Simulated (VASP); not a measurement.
# Electron bands of I-terminated Si(111), by element

I-terminated Si(111) as a slab 17 Å thick; a = 3.846 Å in the plane. Computed with PBEsol in VASP (a plane-wave cutoff of 320 eV and 9 × 9 × 1 k-points). The size of the dots shows how much of each state lies on each element, as shares of the weight projected on atoms.

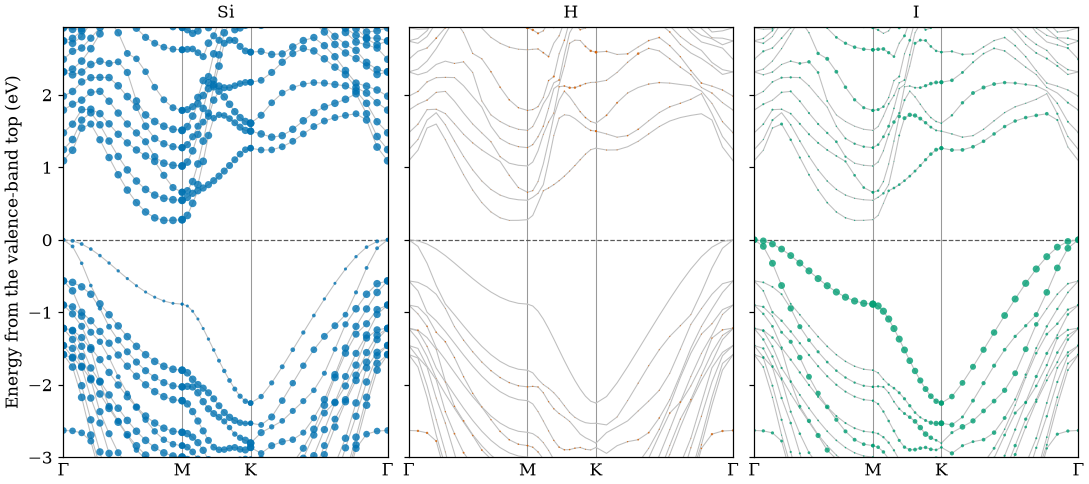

At the valence-band top, at Γ, 74 % of the weight lies on I and 26 % on Si. At the conduction-band bottom, between M and Γ (about 15 % of the way from M), 96 % of the weight lies on Si, 3 % on I and 1 % on H. On the lines shown, the highest filled state is at Γ, the lowest empty one between M and Γ (about 15 % of the way from M). That makes an indirect gap of 0.27 eV. Vertical transitions start at 1.09 eV, at Γ. Its gap isn't that of the bulk: the slab is thin and has surfaces. Spin–orbit coupling is left out.

Run time: 1.8 min on 4 MPI ranks of AMD EPYC 7R43 (Zen 3), shared host (VASP, SCF and bands, PBEsol, Si10HI, 12 atoms, k-mesh 9×9×1, cutoff 320 eV).
